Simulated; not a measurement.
# GeH2I2 (GeI2H2): what the fields show

```yaml
atoms:
  - { symbol: Ge, position_ang: [-0.1936, 0.0008, -0.1352] }
  - { symbol: I, position_ang: [-0.2064, -0.0232, 2.3755] }
  - { symbol: I, position_ang: [2.1618, 0.0152, -1.0042] }
  - { symbol: H, position_ang: [-0.8841, 1.2867, -0.6057] }
  - { symbol: H, position_ang: [-0.8776, -1.2794, -0.6303] }
```

Geometry: PBE0-D4/def2-SVP; core potentials replace the inner electrons of I.

Computed with RKS PBE0-D4/def2-TZVP.

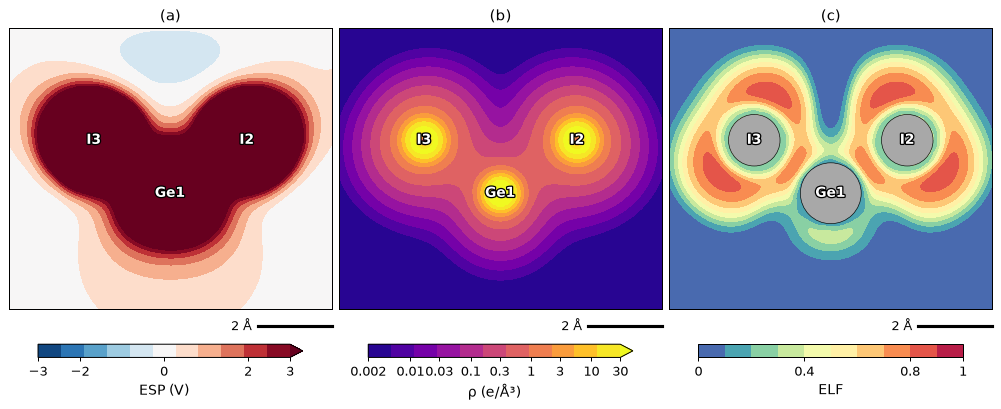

Figure 1. (a) electrostatic potential; (b) electron density; (c) ELF on the plane of atoms I2, Ge1 and I3. Grey discs cover the atomic cores in the ELF map.

Question: Read the bonding off the picture.

Answer: Atoms in the plane: Ge and I. Ge–I (2.51 Å): the density is about 0.59 e/Å³ at the midpoint; the ELF peaks at about 0.75 in the valence shell of I, 1.3 Å from its nucleus, and is about 0.75 at the midpoint. The ELF also peaks beside I3 and I2, away from the bonds: lone-pair regions. In this plane, outside the dense part of the molecule, the potential is most negative (−0.4 V) near I2 and I3.

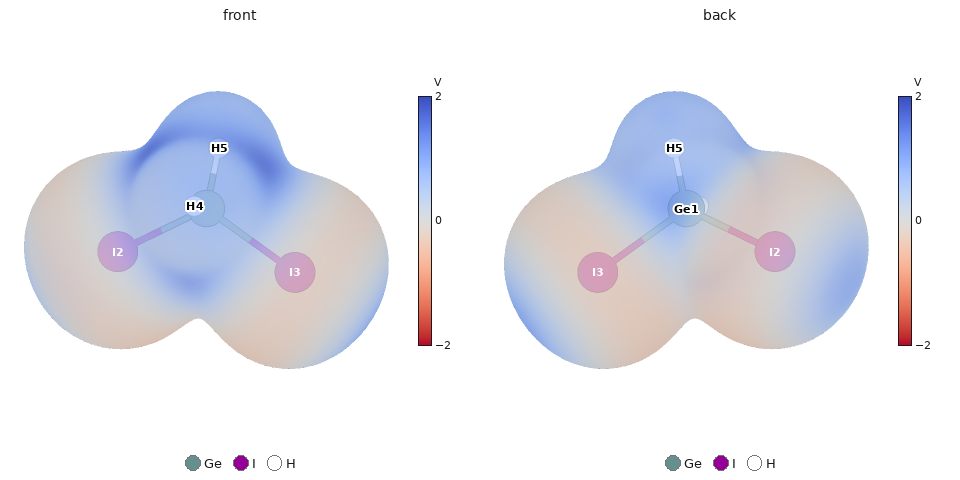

Figure 2. The molecular electrostatic potential painted on the density surface at 0.002 e/bohr³, seen from the front and from behind; the colour scale runs from red (negative) to blue (positive).

Question: Where is the surface potential most negative and most positive?

Answer: The most negative region (about −0.3 V) lies over I2 and I3, the most positive (about +1.6 V) over Ge1. I2 shows a σ-hole: about +0.9 V at the tip opposite its bond, against about −0.2 V on its flanks. I3 shows a σ-hole: about +0.9 V at the tip opposite its bond, against about −0.2 V on its flanks.

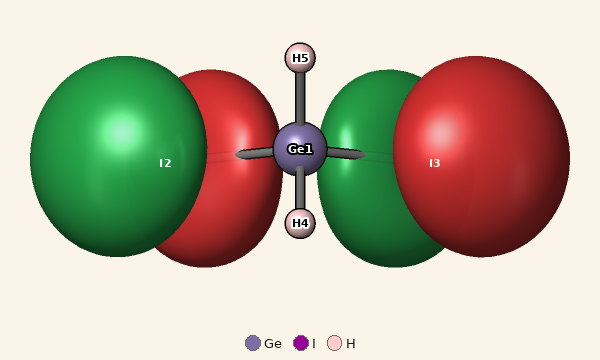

Figure 3. The HOMO at ±0.06 Å⁻³ᐟ² (green and red are the two phases), seen from one side.

Question: Describe this orbital and give its energy.

Answer: By Hirshfeld shares it lies mainly on I2 (about 50 %) and I3 (about 50 %); largely a combination of lone pairs on I2 and I3. Its energy is −7.68 eV.

The PBE0-D4/def2-TZVP single point behind this (5 atoms in its input) took 3.5 s on 4 threads of Intel Xeon at 2.5 GHz. Launch command: `dft run in.yaml --threads 4 --pin off --events-out ev --progress --plain --max-ram 3916MiB`. The host was shared, so the time is rough. The program was a development build.
